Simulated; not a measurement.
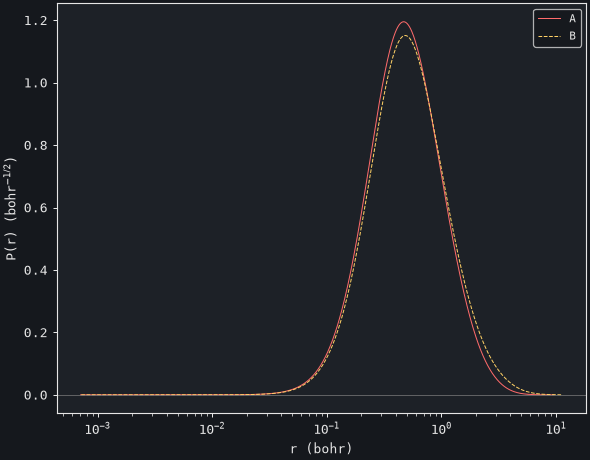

Two nuclei with the same 69 electrons, [Xe] 4f14 6s1 (high spin), were computed: Lu²⁺; Yb⁺. Computed with the in-house radial solver: scalar-relativistic Kohn-Sham, PBE, spin-polarised, spherical densities, finite nucleus.

The plot shows P(r) = r R(r) of the 4f down orbital in both runs (large components where relativistic).

Question: Which curve belongs to which run?

Answer: A is Lu²⁺ (⟨r⟩ = 0.718 bohr, eigenvalue −26.8 eV); B is Yb⁺ (⟨r⟩ = 0.783 bohr, eigenvalue −9.70 eV). The larger nuclear charge pulls the orbital in.

Time and hardware: of two timed runs behind this, the shorter took 12 s of wall time and the longer 22 s, on one thread (processor not recorded).
